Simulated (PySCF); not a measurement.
# Two runs on CAcO

System: CAcO, charge +3.
Method of run 1: RKS B3LYP, Ac Stuttgart RSC 1997 with ECP60, C def2-SVP, O def2-SVP; non-relativistic Hamiltonian with a scalar-relativistic core potential; density fitting (PySCF 2.14.0).

Text and figures count atoms from 1; the logs count them from 0 in places.

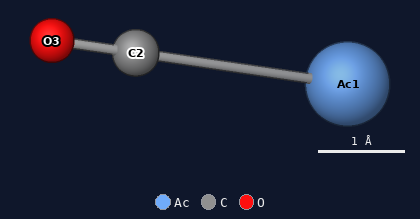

Fig. 1: The input geometry (ball-and-stick view, seen at a tilt; atoms are numbered from 1 in the order of the input). Sticks mark near contacts. Bond lengths as drawn: Ac–C 2.82 Å and C–O 1.11 Å.

### Input, run 1
```python
mol = gto.M(atom='''
Ac     0.00000     0.00000    -0.53763
C      0.00000     0.00000     2.27771
O      0.00000     0.00000     3.38961''',
    basis={'Ac': 'Stuttgart RSC 1997', 'C': 'def2-SVP', 'O': 'def2-SVP'},
    ecp={'Ac': 'Stuttgart RSC 1997'},
    charge=3, spin=0)
mf = dft.RKS(mol, xc='B3LYP')
mf.grids.atom_grid = (75, 302)  # f atoms: at least (60, 302), unpruned
mf = mf.density_fit()  # Ac AutoAux, C def2-universal-JKFIT, O def2-universal-JKFIT
mf.conv_tol = 1e-08; mf.max_cycle = 55
mf.kernel(dm0)
```

The script is an equivalent of the set-up of the self-consistent field. The run itself was carried out by a driver, which started from the orbitals of the step before it where there was one and computed the further properties.

Launched with:
```bash
OMP_NUM_THREADS=2 python <driver script>
```

Hardware: 2 threads of Arm Neoverse V2, 24 GiB of memory available, shared host.

### Output (run 1)
```
init E= -487.635699693478
  HOMO = -0.990974770153173  LUMO = -0.702460197789834  gap/eV = 7.85088
cycle= 1 E= -487.636191456318  delta_E= -0.000492  |g|= 0.0191  |ddm|= 1.02
  HOMO = -0.987766815078711  LUMO = -0.703625511794793  gap/eV = 7.73188
cycle= 2 E= -487.635935490155  delta_E= 0.000256  |g|= 0.0417  |ddm|= 0.112
  HOMO = -0.988641481245609  LUMO = -0.703203083122822  gap/eV = 7.76717
cycle= 3 E= -487.636248632434  delta_E= -0.000313  |g|= 0.00569  |ddm|= 0.0256
  HOMO = -0.989641134451456  LUMO = -0.703275305762597  gap/eV = 7.79241
cycle= 4 E= -487.636255921136  delta_E= -7.29e-06  |g|= 0.00054  |ddm|= 0.0134
  HOMO = -0.98952361787324  LUMO = -0.703291110807924  gap/eV = 7.78878
cycle= 5 E= -487.636255992585  delta_E= -7.14e-08  |g|= 6.96e-05  |ddm|= 0.00212
  HOMO = -0.989527486728158  LUMO = -0.70328934517751  gap/eV = 7.78894
cycle= 6 E= -487.636255993148  delta_E= -5.63e-10  |g|= 2.18e-05  |ddm|= 0.000392
  HOMO = -0.989525580391647  LUMO = -0.703290201364589  gap/eV = 7.78886
Extra cycle  E= -487.636255992872  delta_E= 2.76e-10  |g|= 4.36e-05  |ddm|= 0.000117
converged SCF energy = -487.636255992872
```

The input of run 2 differs as follows (lines with − go, lines with + come):
```diff
-mf = dft.RKS(mol, xc='B3LYP')
+mf = dft.RKS(mol, xc='BLYP')
```

What does this change do to the results?

The total energies belong to different methods, so their difference says nothing on which is more stable or more accurate. The largest force goes from 0.408 to 2.170 eV/Å. The HOMO goes from −26.93 to −25.41 eV. The LUMO goes from −19.14 to −19.71 eV. The functional changes from B3LYP to BLYP. Exact exchange removes part of the self-interaction error of semilocal functionals, which pushes filled and empty levels apart. The SCF takes 7 iterations against 6.

### Output (run 2)
```
init E= -487.497290724599
  HOMO = -0.934101030312737  LUMO = -0.725986340263399  gap/eV = 5.66309
cycle= 1 E= -487.499663558965  delta_E= -0.00237  |g|= 0.0386  |ddm|= 1.17
  HOMO = -0.931796308520891  LUMO = -0.722306370025658  gap/eV = 5.70051
cycle= 2 E= -487.496299493195  delta_E= 0.00336  |g|= 0.137  |ddm|= 0.181
  HOMO = -0.932509858568817  LUMO = -0.723522021853072  gap/eV = 5.68685
cycle= 3 E= -487.500001989096  delta_E= -0.0037  |g|= 0.00788  |ddm|= 0.0747
  HOMO = -0.934034426272234  LUMO = -0.724176995354925  gap/eV = 5.71051
cycle= 4 E= -487.500014530416  delta_E= -1.25e-05  |g|= 0.00184  |ddm|= 0.0384
  HOMO = -0.933710038205122  LUMO = -0.724259479534528  gap/eV = 5.69944
cycle= 5 E= -487.500015396762  delta_E= -8.66e-07  |g|= 0.000337  |ddm|= 0.00327
  HOMO = -0.933744874637091  LUMO = -0.724247659272928  gap/eV = 5.70071
cycle= 6 E= -487.500015419481  delta_E= -2.27e-08  |g|= 4.97e-05  |ddm|= 0.00124
  HOMO = -0.933736899805184  LUMO = -0.724244875606409  gap/eV = 5.70057
cycle= 7 E= -487.500015420011  delta_E= -5.3e-10  |g|= 7.03e-06  |ddm|= 0.000186
  HOMO = -0.93373911156961  LUMO = -0.724244595001811  gap/eV = 5.70064
Extra cycle  E= -487.500015419925  delta_E= 8.52e-11  |g|= 2.23e-05  |ddm|= 1.91e-05
converged SCF energy = -487.500015419925
```

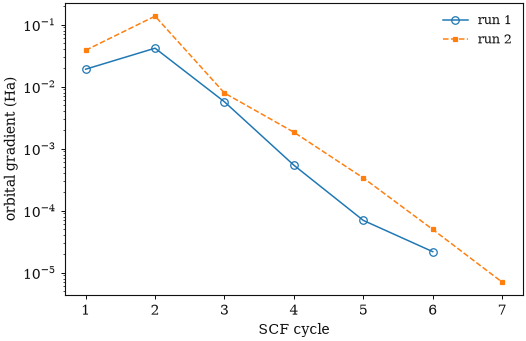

Fig. 2: Convergence of the two runs: orbital gradient against the SCF cycle. Run 1 takes 6 cycles in all, and run 2 takes 7.

### The two runs side by side

```csv
quantity,run 1,run 2
outcome,converged,converged
total energy (hartree),−487.636256,−487.500015
HOMO (eV),−26.93,−25.41
LUMO (eV),−19.14,−19.71
largest force (eV/Å),0.408,2.170
SCF iterations,6,7
basis functions,115,115
wall time (shared host),4.4 s,5.7 s
```
